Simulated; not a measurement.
## Stack of 1T-SrClI under Bi2Te2Se quintuple layer, shifted by a third of the diagonal in a perpendicular field

Wanted: the out-of-plane response of the stack of 1T-SrClI under Bi2Te2Se quintuple layer, shifted by a third of the diagonal. A positive field points along +c.

Calculated with an electronic-structure code; plane-wave DFT, PBE-D3(BJ), built-in PAW, in the first sound run; inputs show where later runs differ.

### 1. Set-up

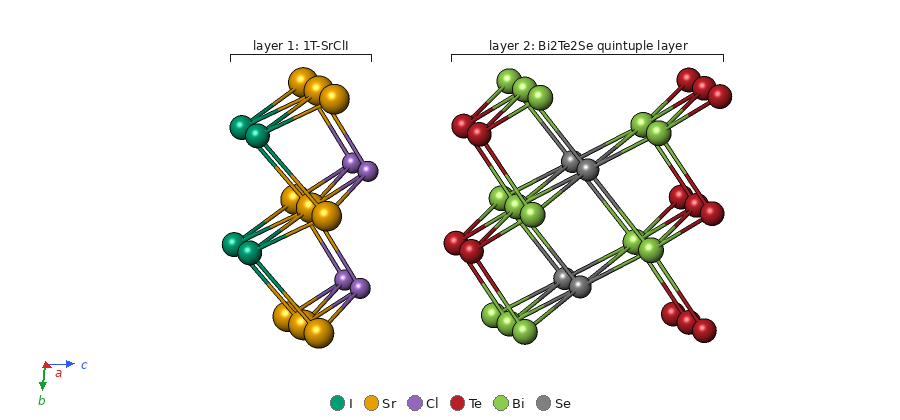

Start, viewed from the side, with the c axis across the page; iodine teal, strontium orange, chlorine purple, tellurium red, bismuth green, selenium grey. 2×2×1 cells are drawn. Bonds to atoms that aren't drawn are left out. Some periodic images of atoms are drawn too.

The cell holds 8 atoms: 1 I, 1 Sr, 1 Cl, 2 Te, 2 Bi and 1 Se. Its edges and angles: a = 4.308 Å, b = 4.308 Å, c = 59.157 Å, α = 90.0°, β = 90.0°, γ = 120.0°. Regions: layer 1: 1T-SrClI, 3 atoms (1 I, 1 Sr and 1 Cl); layer 2: Bi2Te2Se quintuple layer, 5 atoms (2 Te, 2 Bi and 1 Se). Vacuum lies along c.

### 2. Relaxing the slab

The starting cell is a guess, so the in-plane lattice and the atoms are relaxed first, with the slab cut off from its images along the normal.

input.yaml reads:

```yaml
crystal:
  lattice:
    - [4.3076075, 0.0, 0.0]
    - [-2.15380375, 3.7304975245, 0.0]
    - [0.0, 0.0, 59.1574781052]
  atoms:
    - { symbol: I, position: [0.6666666667, 0.3333333333, 0.3811859586] }
    - { symbol: Sr, position: [0.0, 0.0, 0.4173617225] }
    - { symbol: Cl, position: [0.3333333333, 0.6666666667, 0.4430120915] }
    - { symbol: Te, position: [0.6666666667, 0.3333333333, 0.4971049992] }
    - { symbol: Bi, position: [0.0, 0.0, 0.5249966547] }
    - { symbol: Se, position: [0.3333333333, 0.6666666667, 0.5579595203] }
    - { symbol: Bi, position: [0.6666666667, 0.3333333333, 0.5909223859] }
    - { symbol: Te, position: [0.0, 0.0, 0.6188140414] }
  periodic: [true, true, false]
kpoints:
  mp_grid: { grid: [12, 12, 1] }
hamiltonian:
  xc: pbe
  dispersion: d3bj
scf:
  occupations: { method: fermi_dirac, width: 0.05 }
  convergence: { dr2_threshold: 1.0e-09 }
relax:
  f_tol: 0.004
  max_steps: 90
  cell: {}
output:
  write_potential: true
  write_density: true
  volumetric_format: npy
```

The run is started by

```bash
dft run input.yaml --threads 4 --pin off --max-ram 12288MiB --backend cpu --events-out ev --progress --plain --runs-dir out
```

Numbers of over 12 decimals in the logs are rounded to 6 here.

What it wrote:

```text
Warning: relax.cell: scf.convergence.dr2_threshold = 1e-9 eV is looser than the 1.38226015284e-10 eV advised for a relaxation that steers and ends on the stress (1e-10 eV for each atom of the cell: 8, times the square of relax.cell.stress_2d_tol = 0.05 N/m over 24.1 Å (the atoms' height at the walk's start and 5 Å past either face), 2.078e-2 GPa, over a crystal's default 0.05). What an SCF threshold leaves in a stress goes as its square root, and in the free energy as the threshold itself, and one threshold admits the most on a small cell: [figures from the program's tests cut] Set scf.convergence.dr2_threshold to 1.38226015284e-10 eV or tighter. [rest of the remark cut]
Engine: dft, aarch64-unknown-linux-gnu
Pseudopotentials: kind: paw
Pseudopotential: I, paw, valence charge 17, recommended cutoff 420 eV (normal), I.paw
Pseudopotential: Sr, paw, valence charge 10, recommended cutoff 420 eV (normal), Sr.paw
Pseudopotential: Cl, paw, valence charge 7, recommended cutoff 420 eV (normal), Cl.paw
Pseudopotential: Te, paw, valence charge 16, recommended cutoff 420 eV (normal), Te.paw
Pseudopotential: Bi, paw, valence charge 15, recommended cutoff 420 eV (normal), Bi.paw
Pseudopotential: Se, paw, valence charge 16, recommended cutoff 420 eV (normal), Se.paw
Functional definition: PBE
  parameter kappa = 0.804
  parameter beta = 0.066725
  exchange = pbe_x(kappa = kappa, mu = beta*pi^2/3)
  correlation = pbe_c(beta = beta)
Crystal: 8 atoms, lattice volume = 950.632 Å³
Basis set: ecut = 420 eV, 18479 PW (Γ), exchange–correlation on 60×60×800 points (8 copies of the dense FFT grid, shifted against one another)
Bands: 68, of which v1, the nominal top of the filled ones, is band 56 counted from 1 (55 counted from 0)
Symmetry: 6 space group operations
Space group: P3m1 (ITA 156), of the structure as read, at distance tolerance 9.8e-5 Å
k-points: 19 of 144 (time reversal used)
Non-local potential: I, projectors of the file, l = 0: 2, l = 1: 2, l = 2: 2, l = 3: 2
Non-local potential: Sr, projectors of the file, l = 0: 3, l = 1: 2, l = 2: 2
Non-local potential: Cl, projectors of the file, l = 0: 2, l = 1: 2, l = 2: 2
Non-local potential: Te, projectors of the file, l = 0: 2, l = 1: 2, l = 2: 2, l = 3: 2
Non-local potential: Bi, projectors of the file, l = 0: 2, l = 1: 2, l = 2: 2, l = 3: 2
Non-local potential: Se, projectors of the file, l = 0: 2, l = 1: 2, l = 2: 3, l = 3: 1
PAW form: soft (Blöchl's): semilocal exchange-correlation on the pseudo side does not see the compensation charge
PAW one-centre angular grid: I, 590 points (default); XC on 64 Gauss nodes
PAW one-centre angular grid: Sr, 110 points (default); XC on 64 Gauss nodes
PAW one-centre angular grid: Cl, 110 points (default); XC on 64 Gauss nodes
PAW one-centre angular grid: Te, 590 points (default); XC on 64 Gauss nodes
PAW one-centre angular grid: Bi, 590 points (default); XC on 64 Gauss nodes
PAW one-centre angular grid: Se, 590 points (default); XC on 64 Gauss nodes
Initial density: superposition of atomic densities (neutral atoms: chi_scale 0, normalization atom), corrected by the library's trained network
Initial wavefunctions: pseudopotential atomic-orbital guess
Functional: x = pbe(κ = 0.804, μ = 0.219515), c = pbe(β = 0.066725)
SCF iter   1: F=—  HF=-56368.617203 eV  |F-HF|=—  |Δ(HF+E_count)|=         —  Δρ=6.14e-4  dr2=2.03e-2  ethr=1.77e-3  ⟨swp⟩=19.9  Hψ=9372  notcnv=0  defer=26
preconditioner: auto → Resta (q_TF=auto, 1.910 Å⁻¹)  ε∞=1.8  [insulator: Δε(μ)=0.777 eV  Ē_g=8.540 eV  σ=0.050 eV  W_gap=1.00  n_scr=136 (ndim 8)  ℏωp=7.8 eV  f_vac=0.700  D(μ)=0.00/eV (n_scr^D=0)  ε∞_Penn≈1.8  vacuum switching on, ρ_ref=5.3e-3 e/Å³]
SCF iter   2: F=—  HF=-56368.629611 eV  |F-HF|=—  |Δ(HF+E_count)|=   1.24e-2  Δρ=8.00e-4  dr2=1.27e-1  ethr=1.82e-5  ⟨swp⟩=3.6  Hψ=3115  notcnv=0  defer=84
SCF iter   3: F=—  HF=-56368.623818 eV  |F-HF|=—  |Δ(HF+E_count)|=   5.79e-3  Δρ=3.97e-4  dr2=4.02e-2  ethr=1.82e-5  ⟨swp⟩=2.9  Hψ=1900  notcnv=0  defer=84
SCF iter   4: F=—  HF=-56368.621984 eV  |F-HF|=—  |Δ(HF+E_count)|=   1.83e-3  Δρ=2.08e-4  dr2=1.67e-3  ethr=1.82e-5  ⟨swp⟩=2.2  Hψ=1439  notcnv=0  defer=84
SCF iter   5: F=—  HF=-56368.622288 eV  |F-HF|=—  |Δ(HF+E_count)|=   3.04e-4  Δρ=1.12e-4  dr2=1.66e-4  ethr=1.49e-6  ⟨swp⟩=2.3  Hψ=1933  notcnv=0  defer=79
SCF iter   6: F=—  HF=-56368.622435 eV  |F-HF|=—  |Δ(HF+E_count)|=   1.48e-4  Δρ=5.45e-5  dr2=2.63e-5  ethr=1.48e-7  ⟨swp⟩=3.0  Hψ=1769  notcnv=0  defer=79
SCF iter   7: F=—  HF=-56368.622478 eV  |F-HF|=—  |Δ(HF+E_count)|=   4.22e-5  Δρ=1.69e-5  dr2=3.92e-6  ethr=2.35e-8  ⟨swp⟩=3.0  Hψ=2005  notcnv=0  defer=79
SCF iter   8: F=—  HF=-56368.621942 eV  |F-HF|=—  |Δ(HF+E_count)|=   5.36e-4  Δρ=4.91e-6  dr2=3.17e-7  ethr=3.50e-9  ⟨swp⟩=3.3  Hψ=2209  notcnv=0  defer=79
SCF iter   9: F=—  HF=-56368.621942 eV  |F-HF|=—  |Δ(HF+E_count)|=   4.62e-7  Δρ=1.98e-6  dr2=5.60e-8  ethr=2.83e-10  ⟨swp⟩=3.2  Hψ=2042  notcnv=0  defer=79
SCF iter  10: F=—  HF=-56368.621942 eV  |F-HF|=—  |Δ(HF+E_count)|=   9.80e-8  Δρ=6.18e-7  dr2=8.29e-9  ethr=5.00e-11  ⟨swp⟩=3.2  Hψ=2249  notcnv=0  defer=79
SCF iter  11: F=-56368.621942 eV  HF=-56368.621942 eV  |F-HF|=3.03e-9  |Δ(HF+E_count)|=   5.21e-9  Δρ=2.72e-7  dr2=9.31e-10  ethr=1.00e-12  ⟨swp⟩=10.8  Hψ=10577  notcnv=0
SCF 1 converged in 11 iterations: F = -56368.621942 eV  dr2 = 9.31e-10
  greatest PAW one-centre occupation: 1.000 electrons in one spin orbital (limit 2), on the Se atom at site 5 (counted from 0), in its partial waves of l = 2
relax step   1: F+E_penalty+E_count = -56368.62194246 eV  Δ(F+E_penalty+E_count) = +0.000e0 eV  max|allowed force component| = 1.108e0 eV/Å  Δτ_max = 0.0000 Å  P = +1.077 N/m  Ω = 950.632 Å³  fix = [c, alpha, beta]  reactions: c +0.000 N/m  (11 SCF iters, accepted)
Crystal: 8 atoms, lattice volume = 956.290 Å³
Basis set: ecut = 420 eV, 18623 PW (Γ), exchange–correlation on 60×60×800 points (8 copies of the dense FFT grid, shifted against one another)
Initial density: handed on by an earlier stage of this run
Initial wavefunctions: those handed on with the density
iter 1 solved again at ethr=7.91e-4 eV; its pass at ethr=3.10e-3 eV (dr2=8.86e-1 eV) is discarded
SCF iter   1: F=—  HF=-56368.773640 eV  |F-HF|=—  |Δ(HF+E_count)|=         —  Δρ=3.05e-3  dr2=8.91e-1  ethr=7.91e-4  ⟨swp⟩=3.2  Hψ=6739  notcnv=0
preconditioner: auto → Resta (q_TF=auto, 1.908 Å⁻¹)  ε∞=1.8  [insulator: Δε(μ)=0.993 eV  Ē_g=8.464 eV  σ=0.050 eV  W_gap=1.00  n_scr=136 (ndim 8)  ℏωp=7.8 eV  f_vac=0.701  D(μ)=0.00/eV (n_scr^D=0)  ε∞_Penn≈1.8  vacuum switching on, ρ_ref=5.2e-3 e/Å³]
[...]
relax step   3: F+E_penalty+E_count = -56368.78962182 eV  Δ(F+E_penalty+E_count) = -1.287e-1 eV  max|allowed force component| = 4.740e-2 eV/Å  Δτ_max = 0.1759 Å  P = +0.011 N/m  Ω = 967.830 Å³  energy of the carried Pulay correction = -5.615e-4 eV  fix = [c, alpha, beta]  reactions: c +0.000 N/m  (13 SCF iters, accepted)
[...]
relax step   4: F+E_penalty+E_count = -56368.78983124 eV  Δ(F+E_penalty+E_count) = -2.094e-4 eV  max|allowed force component| = 6.674e-2 eV/Å  Δτ_max = 0.1268 Å  P = +0.075 N/m  Ω = 966.929 Å³  energy of the carried Pulay correction = -5.324e-4 eV  fix = [c, alpha, beta]  reactions: c +0.000 N/m  (12 SCF iters, accepted)
[...]
relax step   5: F+E_penalty+E_count = -56368.79194744 eV  Δ(F+E_penalty+E_count) = -2.116e-3 eV  max|allowed force component| = 8.627e-3 eV/Å  Δτ_max = 0.0593 Å  P = +0.043 N/m  Ω = 969.054 Å³  energy of the carried Pulay correction = -6.011e-4 eV  fix = [c, alpha, beta]  reactions: c +0.000 N/m  (11 SCF iters, accepted)
[...]
relax step   6: F+E_penalty+E_count = -56368.79198075 eV  Δ(F+E_penalty+E_count) = -3.330e-5 eV  max|allowed force component| = 1.467e-3 eV/Å  Δτ_max = 0.0080 Å  P = +0.020 N/m  Ω = 969.424 Å³  energy of the carried Pulay correction = -6.130e-4 eV  fix = [c, alpha, beta]  reactions: c +0.000 N/m  (9 SCF iters, accepted)
Initial wavefunctions: pseudopotential atomic-orbital guess (no wavefunctions were taken with the density)
iter 1 solved again at ethr=5.44e-6 eV; its pass at ethr=3.10e-3 eV (dr2=6.10e-3 eV) is discarded
SCF iter   1: F=—  HF=-56368.778967 eV  |F-HF|=—  |Δ(HF+E_count)|=         —  Δρ=1.58e-4  dr2=6.17e-6  ethr=5.44e-6  ⟨swp⟩=4.9  Hψ=12863  notcnv=0  defer=1
eigensolver tolerance schedule: the retry pair's looser diagonalisation over-reported the residual by 986.63 of it (diagonalisation noise at an unbounded share of the residual, at the tolerance the schedule requests for it); recorded, not acted on — ethr = c·dr2/N_el stays at c = 1.0e-1
preconditioner: auto → Resta (q_TF=auto, 1.904 Å⁻¹)  ε∞=1.8  [insulator: Δε(μ)=0.809 eV  Ē_g=8.568 eV  σ=0.050 eV  W_gap=1.00  n_scr=136 (ndim 8)  ℏωp=7.7 eV  f_vac=0.708  D(μ)=0.00/eV (n_scr^D=0)  ε∞_Penn≈1.8  vacuum switching on, ρ_ref=5.3e-3 e/Å³]
SCF iter   2: F=—  HF=-56368.788063 eV  |F-HF|=—  |Δ(HF+E_count)|=   9.10e-3  Δρ=7.91e-5  dr2=5.26e-6  ethr=5.51e-9  ⟨swp⟩=5.2  Hψ=4253  notcnv=0  defer=2
SCF iter   3: F=—  HF=-56368.791475 eV  |F-HF|=—  |Δ(HF+E_count)|=   3.41e-3  Δρ=3.63e-5  dr2=1.03e-4  ethr=4.70e-9  ⟨swp⟩=3.7  Hψ=2337  notcnv=0  defer=3  recentre
SCF iter   4: F=—  HF=-56368.792093 eV  |F-HF|=—  |Δ(HF+E_count)|=   6.19e-4  Δρ=1.86e-5  dr2=1.81e-6  ethr=4.70e-9  ⟨swp⟩=2.3  Hψ=1608  notcnv=0  defer=3
SCF iter   5: F=—  HF=-56368.792545 eV  |F-HF|=—  |Δ(HF+E_count)|=   4.52e-4  Δρ=3.41e-6  dr2=1.62e-7  ethr=1.62e-9  ⟨swp⟩=2.7  Hψ=1717  notcnv=0  defer=3
SCF iter   6: F=—  HF=-56368.792570 eV  |F-HF|=—  |Δ(HF+E_count)|=   2.56e-5  Δρ=1.50e-6  dr2=2.75e-8  ethr=1.45e-10  ⟨swp⟩=2.6  Hψ=1799  notcnv=0  defer=3
SCF iter   7: F=—  HF=-56368.792577 eV  |F-HF|=—  |Δ(HF+E_count)|=   6.29e-6  Δρ=6.27e-7  dr2=4.39e-9  ethr=2.46e-11  ⟨swp⟩=2.4  Hψ=1753  notcnv=0  defer=3
SCF iter   8: F=-56368.792578 eV  HF=-56368.792578 eV  |F-HF|=3.89e-8  |Δ(HF+E_count)|=   1.81e-6  Δρ=1.71e-7  dr2=5.94e-10  ethr=1.00e-12  ⟨swp⟩=19.6  Hψ=11704  notcnv=0
SCF 7 converged in 8 iterations: F = -56368.792578 eV  dr2 = 5.94e-10
relax step   7: F+E_penalty+E_count = -56368.79257843 eV  Δ(F+E_penalty+E_count) = -5.977e-4 eV  max|allowed force component| = 1.427e-3 eV/Å  Δτ_max = 0.0000 Å  P = +0.018 N/m  Ω = 969.424 Å³  fix = [c, alpha, beta]  reactions: c +0.000 N/m  stress off target by 1.81e-2 N/m on what of the cell is left free  SCF on the basis re-selected at this cell (its energy is not comparable with the rows above)  (8 SCF iters)
basis re-selected at this cell: Δ(F+E_penalty+E_count) = -5.977e-4 eV, ΔP = -0.002 N/m vs the last step (what re-selecting the basis moved, of the pressure what is left beyond the Pulay correction that the steps carried, after the strain that the cell walked since its last selection, with what the two solves' SCF thresholds leave and, on support functions, any second-order correction that the steps lacked; it is no m [...]
WARN: The output density's exchange-correlation potential varies sharply where the density is thin. Do not read a vacuum level from v_tot or v_xc, or from such a field of the output density. On a cell that repeats whose density bears no net charge and no dipole along the vacuum's axis use v_es (v_loc + v_h of the components); under efield.dipole_correction with no amplitude use v_es + v_field, which holds any externa [...]
SCF converged after 8 iterations
Free energy (F): -56368.792578 eV
Harris-Foulkes:  -56368.792578 eV  (|F-HF|=3.89e-8)
Internal energy: -56368.792557 eV  (E = F + TS)
E sigma→0 (E₀):  -56368.792568 eV
Entropy (-TS):   -0.000021 eV (-0.003 meV/atom)
Fermi energy:    -5.282722 eV
--- Per-component energies (eV) ---
  E_band       = -3106.232100
  E_kinetic    = 1677.569397
  E_local      = -670384.784020  (includes V_loc(G=0)·N_el)
  E_nonlocal   = 46.991486
  E_hartree    = 334065.521496
  E_xc         = -1065.573046
  E_vxc        = -1009.252544  (∫ρ·V_xc dr)
  E_paw        = -40732.222653  (= ΣΔE_a)
  E_vpaw       = -1567.790653  (= ΣTr[D̂ρ^β])
  E_aug_tail   = -0.001710  (compensation charges beyond the density's cutoff)
  E_ewald      = 320026.191597
  E_disp       = -2.485103  (pairwise vdW)
  E_smearing   = -0.000021  (= −TS)
  E_closure    = -0.000000  (closes the sum)
  Σ components = -56368.792578   (vs F -56368.792578, Δ=0.00e0)
--- Forces (eV/Å), atoms counted from 1 ---
  atom   1  I      0.00000000     0.00000000    -0.00049631
  atom   2  Sr     0.00000000    -0.00000000     0.00049314
  atom   3  Cl     0.00000000    -0.00000000     0.00076018
  atom   4  Te     0.00000000     0.00000000    -0.00142693
  atom   5  Bi     0.00000000     0.00000000     0.00014657
  atom   6  Se     0.00000000     0.00000000     0.00008871
  atom   7  Bi    -0.00000000    -0.00000000    -0.00053745
  atom   8  Te     0.00000000    -0.00000000     0.00097567
  max |Σ_I F_I| component: 3.57e-6 eV/Å
--- 2D stress c σ (N/m, compression-positive) ---
        0.018149       0.000000      -0.000000
       -0.000000       0.018149       0.000000
       -0.000000       0.000000       0.000000
  P = ½ c Tr σ = 0.0181 N/m
--- Band table (eV; the first three rows and the last of 19) ---
  k-point 0: bands = [... 52 lower, -6.4502, -6.1352, -6.1352, -6.1156, -4.9613, -4.0170, -4.0170, -3.3552, ... 8 higher]
  k-point 1: bands = [... 52 lower, -6.5135, -6.2151, -6.1382, -5.7938, -4.5533, -4.0504, -3.8991, -3.1532, ... 8 higher]
  k-point 2: bands = [... 52 lower, -6.6156, -6.1508, -6.1463, -5.8594, -4.2781, -3.6292, -3.4693, -3.0253, ... 8 higher]
  k-point 18: bands = [... 52 lower, -7.3869, -6.8313, -6.0772, -6.0727, -3.6251, -2.7348, -2.7261, -1.8013, ... 8 higher]
  the weakly bound empty levels are not read free of the cell's end (no_gap_told)
--- Relaxed structure (6 steps of the walk, 6 accepted, 1 SCFs on fresh bases) ---
  F+E_penalty+E_count = -56368.79257843 eV   max|allowed force component| = 1.427e-3 eV/Å   (the final SCF, on the basis selected at the relaxed cell)
  cell:  # Å, volume = 969.4236 Å³
    - [4.349974, 0.0, 0]
    - [-2.174987, 3.767188, 0]
    - [0, 0, 59.1574781052]
  atoms:
    - { symbol: I, position: [0.666667, 0.333333, 0.387029] }
    - { symbol: Sr, position: [2.4138502103621167e-17, -9.251858538489118e-17, 0.421219] }
    - { symbol: Cl, position: [0.333333, 0.666667, 0.444962] }
    - { symbol: Te, position: [0.666667, 0.333333, 0.495536] }
    - { symbol: Bi, position: [1.7199261880824245e-17, -9.251858538489118e-17, 0.524913] }
    - { symbol: Se, position: [0.333333, 0.666667, 0.555605] }
    - { symbol: Bi, position: [0.666667, 0.333333, 0.586304] }
    - { symbol: Te, position: [1.2022563850783886e-17, -9.251858538489118e-17, 0.615790] }
```

The job ended after 4.3 min (4 threads of Arm Neoverse V2, shared host; peak memory 2.3 GiB).

The steps of the relaxation:

| step | energy less that of the first step (eV) | largest force component (eV/Å) | volume (Å³) |
| --- | --- | --- | --- |
| 1 | 0.0000 | 1.1080 | 950.63 |
| 2 | -0.0390 | 0.9845 | 956.29 |
| 3 | -0.1677 | 0.0474 | 967.83 |
| 4 | -0.1679 | 0.0667 | 966.93 |
| 5 | -0.1700 | 0.0086 | 969.05 |
| 6 | -0.1700 | 0.0015 | 969.42 |
| 7* | -0.1706 | 0.0014 | 969.42 |

Relaxation steps marked * repeat the geometry before them on a plane-wave basis chosen anew for their cell, so energy and pressure can jump there.

Forces are held to the 6 operations that the run works with; a distortion that breaks them can't arise in this run.

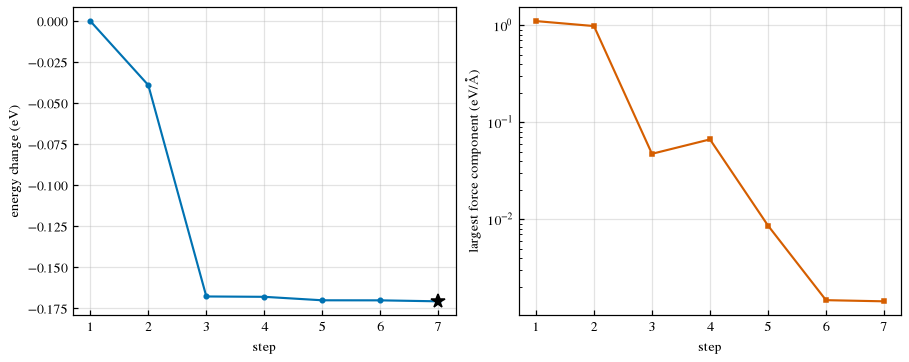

Energy and largest force along the relaxation. Stars mark steps on a basis chosen anew.

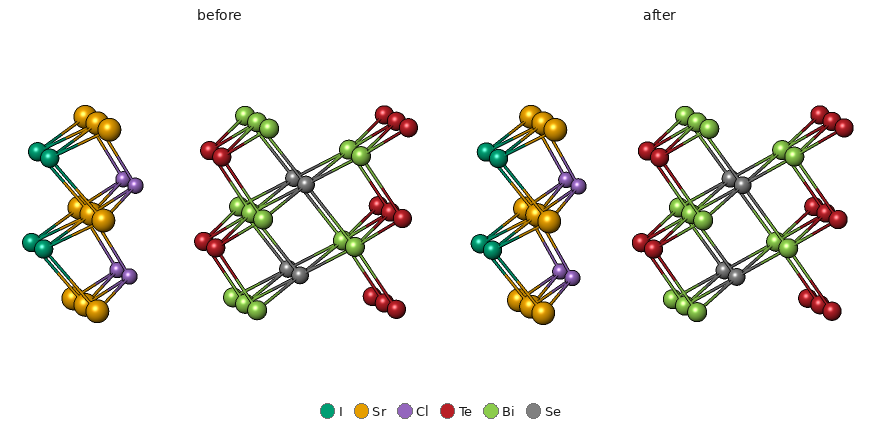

Before and after, at one scale. Bonds to atoms that aren't drawn are left out.

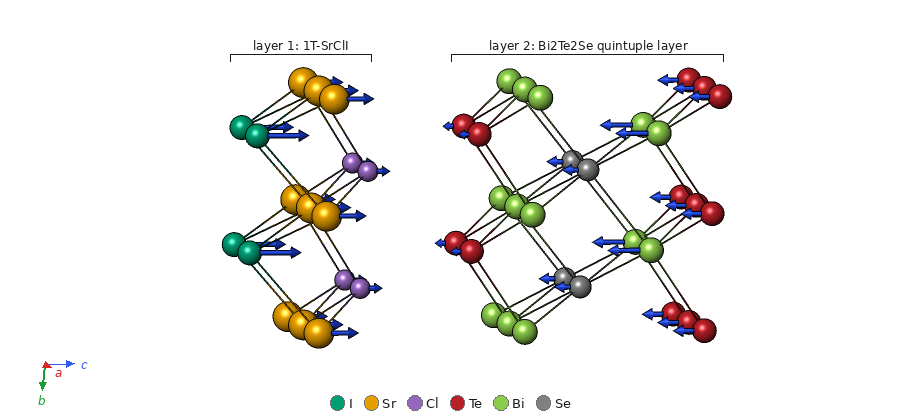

Displacements in the relaxation, exaggerated, measured against the changing cell; the longest in the cell stands for 0.35 Å. Bonds to atoms that aren't drawn are left out. 2×2×1 cells are drawn. Some periodic images of atoms are drawn too.

| cell as run | before | after | change |
| --- | --- | --- | --- |
| a (Å) | 4.308 | 4.350 | +1.0 % |
| b (Å) | 4.308 | 4.350 | +1.0 % |

The atoms that moved most (Å, along periodic axes as changes of fractional coordinates times the final cell, across vacuum about the mean position):

| atom | dx | dy | dz | length |
| --- | --- | --- | --- | --- |
| I1 | 0.000 | 0.000 | 0.346 | 0.346 |
| Bi7 | 0.000 | 0.000 | -0.273 | 0.273 |
| Sr2 | 0.000 | 0.000 | 0.228 | 0.228 |
| Te8 | 0.000 | 0.000 | -0.179 | 0.179 |
| Se6 | 0.000 | 0.000 | -0.139 | 0.139 |
| Cl3 | 0.000 | 0.000 | 0.115 | 0.115 |
| Te4 | 0.000 | 0.000 | -0.093 | 0.093 |

The lattice constant a goes from 4.308 to 4.350 Å.

[end of part 1 of 3]

[Logs are printed without paths, hosts, clocks, repeated set-up lines and the standing remarks that a program may print on its own settings, such as how far it seeks lower states.]

[Hosts, paths, dates, database ids (printed as entryN), source tags and the programs' standing remarks are cut or masked in the printed files.]

[Maps of the electrostatic potential energy from the program leave out the sawtooth potential of an applied field or a dipole correction, so their vacuum need not be flat; planar profiles and work functions include it.]
